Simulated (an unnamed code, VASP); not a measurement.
# TiSe2 (1T-TiSe2 monolayer): VASP beside the unnamed code, part 2 of 2

Wanted: the spread between two codes on one cell, functional and k mesh.

VASP 6.6.1 and the unnamed code.

So far: The structure; the unnamed code: band structure, PBE with D3(BJ), spin-orbit coupling.

### 3. VASP: band structure, PBE with D3(BJ), spin-orbit coupling

Level of this step: PBE with D3(BJ), spin-orbit coupling, no spin polarisation; plane waves and PAW (Ti, Se) (VASP).

The same cell, functional, mesh and smearing now go to VASP, with its own data sets and cutoff.

Lines of VASP's logs that name or quote its potential files are left out.

Input file INCAR:

```
SYSTEM = TiSe2
PREC = Normal
ENCUT = 350
EDIFF = 1E-06
NELM = 120
ISMEAR = 0
SIGMA = 0.03
LREAL = .FALSE.
ALGO = Fast
GGA = PE
IVDW = 12
LNONCOLLINEAR = .TRUE.
MAGMOM = 0 0 0 0 0 0 0 0 0
NBANDS = 28
GGA_COMPAT = .FALSE.
LASPH = .TRUE.
LSORBIT = .TRUE.
LMAXMIX = 4
LWAVE = .FALSE.
LCHARG = .FALSE.
KPAR = 4
IDIPOL = 3
LDIPOL = .TRUE.
DIPOL = 0.5 0.5 0.5
```

Input file POSCAR:

```
TiSe2
1.0
    3.4617157883      0.0000000000      0.0000000000
   -1.7308578941      2.9979338133      0.0000000000
    0.0000000000      0.0000000000     22.0000000000
Ti Se
1 2
Direct
    0.0000000000      0.0000000000      0.5000000000
    0.3333333333      0.6666666667      0.4284213843
    0.6666666667      0.3333333333      0.5715786157
```

Input file KPOINTS:

```
Automatic mesh
0
Gamma
12 12 1
0 0 0
```

Input file KPOINTS_OPT:

```
Line mode
14
Line-mode
Reciprocal
  0.00000000   0.00000000   0.00000000 GAMMA
  0.50000000   0.00000000   0.00000000 M

  0.50000000   0.00000000   0.00000000 M
  0.33333333   0.33333333   0.00000000 K

  0.33333333   0.33333333   0.00000000 K
  0.00000000   0.00000000   0.00000000 GAMMA
```

PAW data sets: Ti and Se (PBE family, release 64).

Started as:

```
$ mpirun -np 4 vasp_ncl
```

Numbers of over 12 decimals in the logs are rounded to 6 here.

Output:

```text
[banner, memory and clock lines left out]
running    4 mpi-ranks, on    1 nodes
 distrk:  each k-point on    1 cores,    4 groups
 distr:  one band on    1 cores,    1 groups

 POSCAR found type information on POSCAR TiSe
 POSCAR found :  2 types and       3 ions
 LDA part: xc-table for (Slater+PW92), standard interpolation
 POSCAR, INCAR and KPOINTS ok, starting setup
 FFT: planning ... GRIDC
 FFT: planning ... GRID_SOFT
 FFT: planning ... GRID
 WAVECAR not read
 entering main loop
       N       E                     dE             d eps       ncg     rms          rms(c)
DAV:   1     0.106278203377E+03    0.10628E+03   -0.39590E+03  1072   0.600E+02
DAV:   2    -0.245832007564E+01   -0.10874E+03   -0.10209E+03  1452   0.156E+02
DAV:   3    -0.204034716081E+02   -0.17945E+02   -0.17255E+02  1360   0.684E+01
DAV:   4    -0.210484234651E+02   -0.64495E+00   -0.64260E+00  1324   0.148E+01
DAV:   5    -0.210614084605E+02   -0.12985E-01   -0.12967E-01  1364   0.197E+00    0.157E+01
RMM:   6    -0.194539171347E+02    0.16075E+01   -0.11827E+01  1132   0.234E+01    0.743E+00
RMM:   7    -0.189352296533E+02    0.51869E+00   -0.25352E+00  1070   0.102E+01    0.828E+00
RMM:   8    -0.181030389755E+02    0.83219E+00   -0.15525E+00  1130   0.903E+00    0.163E+00
RMM:   9    -0.180932996885E+02    0.97393E-02   -0.13780E-01  1164   0.276E+00    0.948E-01
RMM:  10    -0.180855588625E+02    0.77408E-02   -0.28639E-02  1290   0.100E+00    0.255E-01
RMM:  11    -0.180844718154E+02    0.10870E-02   -0.75839E-03  1283   0.413E-01    0.122E-01
RMM:  12    -0.180846129191E+02   -0.14110E-03   -0.93580E-04  1235   0.169E-01    0.651E-02
RMM:  13    -0.180848400261E+02   -0.22711E-03   -0.52415E-04  1264   0.127E-01    0.357E-02
RMM:  14    -0.180849693313E+02   -0.12931E-03   -0.16330E-04  1234   0.806E-02    0.281E-02
RMM:  15    -0.180855104330E+02   -0.54110E-03   -0.55788E-04  1294   0.991E-02    0.281E-02
RMM:  16    -0.180856238042E+02   -0.11337E-03   -0.79453E-05  1193   0.586E-02    0.238E-02
RMM:  17    -0.180856511938E+02   -0.27390E-04   -0.25531E-05  1212   0.257E-02    0.938E-03
RMM:  18    -0.180857170083E+02   -0.65815E-04   -0.23339E-05  1238   0.239E-02    0.100E-02
RMM:  19    -0.180857300221E+02   -0.13014E-04   -0.37540E-06  1132   0.159E-02    0.352E-03
RMM:  20    -0.180857571026E+02   -0.27080E-04   -0.12156E-06  1015   0.595E-03    0.193E-03
RMM:  21    -0.180857777975E+02   -0.20695E-04   -0.21518E-06  1180   0.714E-03    0.925E-04
RMM:  22    -0.180857788487E+02   -0.10513E-05   -0.17501E-07   692   0.230E-03    0.815E-04
RMM:  23    -0.180857806095E+02   -0.17608E-05   -0.16266E-07   745   0.178E-03    0.349E-04
RMM:  24    -0.180857806660E+02   -0.56461E-07   -0.11987E-08   348   0.757E-04
   1 F= -.19015831E+02 E0= -.19015610E+02  d E =-.443202E-03  mag=    -0.0000     0.0000     0.0000
 Start KPOINTS_OPT (optional k-point list driver)
k-point batch [1-19\42]
       N       E                     dE             ncg
DAV:   1    -0.383003254387E+03   -0.54776E+04     1072
DAV:   2    -0.209794853190E+04   -0.17149E+04     1380
DAV:   3    -0.236719347760E+04   -0.26924E+03     1332
DAV:   4    -0.237819988622E+04   -0.11006E+02     1256
DAV:   5    -0.237846618386E+04   -0.26630E+00     1320
DAV:   6    -0.237847412946E+04   -0.79456E-02     1272
DAV:   7    -0.237847445074E+04   -0.32128E-03     1400
DAV:   8    -0.237847445739E+04   -0.66528E-05     1216
DAV:   9    -0.237847445765E+04   -0.25951E-06      888
[...]
k-point batch [39-42\42]
       N       E                     dE             ncg
DAV:   1     0.560146929821E+04   -0.18809E+03      224
DAV:   2     0.530845082641E+04   -0.29302E+03      240
DAV:   3     0.525758885366E+04   -0.50862E+02      340
DAV:   4     0.525436210887E+04   -0.32267E+01      276
DAV:   5     0.525422773740E+04   -0.13437E+00      284
DAV:   6     0.525422379405E+04   -0.39434E-02      292
DAV:   7     0.525422371226E+04   -0.81787E-04      292
DAV:   8     0.525422370723E+04   -0.50265E-05      308
DAV:   9     0.525422370719E+04   -0.42570E-07      212
```

From OUTCAR (step 3):

```text
ion  position               nearest neighbor table
   1  0.000  0.000  0.500-   2 2.54   3 2.54   2 2.54   3 2.54   3 2.54   2 2.54
   2  0.333  0.667  0.428-   1 2.54   1 2.54   1 2.54
   3  0.667  0.333  0.572-   1 2.54   1 2.54   1 2.54

  LATTYP: Found a hexagonal cell.
 ALAT       =     3.4617157883
 C/A-ratio  =     6.3552299915

 Subroutine GETGRP returns: Found 12 space group operations
 (whereof 12 operations were pure point group operations)

The static configuration has the point symmetry D_3d.

 Found     19 irreducible k-points:

   k-points           NKPTS =     19   k-points in BZ     NKDIM =     19   number of bands    NBANDS=     28

   dimension x,y,z NGX =    16 NGY =   16 NGZ =  108
   dimension x,y,z NGXF=    32 NGYF=   32 NGZF=  216

   ENCUT  =  350.0 eV  25.72 Ry    5.07 a.u.   5.28  5.28 33.56*2*pi/ulx,y,z

   NELECT =      16.0000    total number of electrons

 k-points in reciprocal lattice and weights: Automatic mesh
   0.00000000  0.00000000  0.00000000       0.007
   0.08333333  0.00000000  0.00000000       0.042
   0.16666667  0.00000000  0.00000000       0.042
   0.25000000  0.00000000  0.00000000       0.042
   0.33333333  0.00000000  0.00000000       0.042
   0.41666667  0.00000000  0.00000000       0.042
   0.50000000  0.00000000  0.00000000       0.021
   0.08333333  0.08333333  0.00000000       0.042
   0.16666667  0.08333333  0.00000000       0.083
[...]
0.33333333  0.25000000  0.00000000       0.083
   0.33333333  0.33333333  0.00000000       0.014

 dipolmoment           0.000000      0.000000     -0.000000 electrons x Angstroem

 average (electrostatic) potential at core
       1 -33.2725       2 -60.8024       3 -60.8024

 E-fermi :  -2.8591

 k-point     1 :       0.0000    0.0000    0.0000
  band No.  band energies     occupation
    ...
      8      -4.9097      1.00000
      9      -4.7805      1.00000
     10      -4.7805      1.00000
     11      -4.4152      1.00000
     12      -4.4152      1.00000
     13      -2.3038      0.00000
     14      -2.3038      0.00000
     15      -2.2998      0.00000
     16      -2.2998      0.00000
     17      -2.2688      0.00000
    ...

 k-point     2 :       0.0833    0.0000    0.0000
  band No.  band energies     occupation
    ...
     10      -4.8210      1.00000
     11      -4.1099      1.00000
     12      -4.1099      1.00000
     13      -3.0990      1.00000
     14      -3.0990      1.00000
     15      -2.7361      0.00000
     16      -2.7361      0.00000
     17      -2.2108      0.00000
     18      -2.2108      0.00000
     19      -1.7540      0.00000
    ...

 k-point     3 :       0.1667    0.0000    0.0000
  band No.  band energies     occupation
    ...
     12      -4.3645      1.00000
     13      -3.8404      1.00000
     14      -3.8404      1.00000
     15      -3.2142      1.00000
     16      -3.2142      1.00000
     17      -2.3353      0.00000
     18      -2.3353      0.00000
     19      -1.4492      0.00000
     20      -1.4492      0.00000
     21      -1.3623      0.00000
    ...

 Edisp (eV)   -0.93005

  Total       0.02119     0.02119    -0.03500     0.00000     0.00000     0.00000
  in kB       0.14873     0.14873    -0.24563     0.00000     0.00000     0.00000
  external pressure =        0.02 kB  Pullay stress =        0.00 kB

  energy-cutoff  :      350.00
  volume of cell :      228.32
      direct lattice vectors                 reciprocal lattice vectors
     3.461715788  0.000000000  0.000000000     0.288874091  0.166781534  0.000000000
    -1.730857894  2.997933813  0.000000000     0.000000000  0.333563068  0.000000000
     0.000000000  0.000000000 22.000000000     0.000000000  0.000000000  0.045454545

 POSITION                                       TOTAL-FORCE (eV/Angst)
 -----------------------------------------------------------------------------------
      0.00000      0.00000     11.00000        -0.000000      0.000000      0.000000
     -0.00000      1.99862      9.42527        -0.000000      0.000000      0.006942
      1.73086      0.99931     12.57473         0.000000      0.000000     -0.006942
 -----------------------------------------------------------------------------------
    total drift:                                0.000000      0.000000      0.000000

  FREE ENERGIE OF THE ION-ELECTRON SYSTEM (eV)
  ---------------------------------------------------
  free  energy   TOTEN  =       -19.0158314782 eV

  energy  without entropy=      -19.0153882760  energy(sigma->0) =      -19.01560988

 vacuum level on the upper side and lower side of the slab         2.322         2.322

 Spin-Orbit-Coupling matrix elements
 Ion:    1  E_soc:     -0.0036088
 Ion:    2  E_soc:     -0.0425914
 Ion:    3  E_soc:     -0.0425914

[... 3 further parts left out ...]
```

### 4. Side by side

Known differences besides the PAW data sets themselves: spin-orbit coupling enters by fully relativistic files in the unnamed code and inside the spheres in VASP; the data sets hold 44 valence electrons in the unnamed code (fully relativistic PAW (standard-fr) files) and 16 in VASP; the cutoff is 420 eV in the unnamed code and 350 eV in VASP (PREC = Normal). Total energies have different zeros and are not compared.

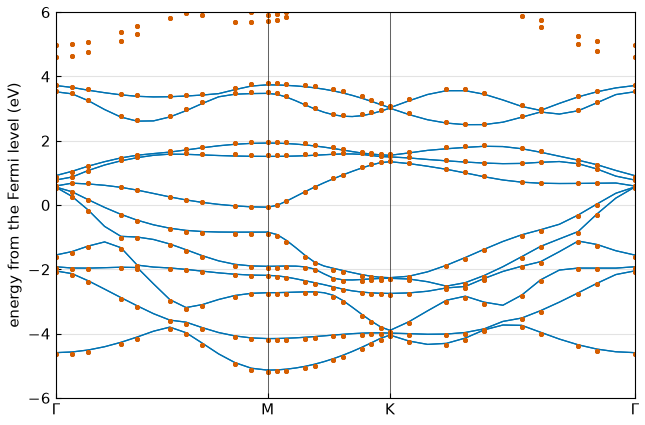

Bands from VASP (lines) and levels from the unnamed code (dots). Dots without a line are higher empty bands that the VASP plot leaves out.

At this near-relaxed geometry the largest component of a force difference is 25 meV/Å. Levels from 3 eV below to 2 eV above the Fermi level differ by 33 meV r.m.s. and 54 meV at most; each VASP level is matched to the nearest of the unnamed code, which flatters the figure a little.

### 5. Outcome

| Property | Result |
| --- | --- |
| r.m.s. difference of levels near the Fermi level (band structure, PBE with D3(BJ), spin-orbit coupling) | 33 meV |
| r.m.s. force difference (band structure, PBE with D3(BJ), spin-orbit coupling) | 12 meV/Å |

What this shows: The r.m.s. force difference is 12 meV/Å (band structure, PBE with D3(BJ), spin-orbit coupling), at about the 12 meV/Å picked in this series as the mark of a large difference. 1 further run on this material is not shown. Differences of this kind measure data sets and numerical settings, not the functional's error against experiment.

[Lines on the potential files, build, host, timing and source positions are cut from VASP's logs without a mark.]

[Logs are printed without paths, hosts, clocks, repeated set-up lines and the standing remarks that a program may print on its own settings, such as how far it seeks lower states.]

[Hosts, paths, dates, database ids (printed as entryN), source tags and the programs' standing remarks are cut or masked in the printed files.]
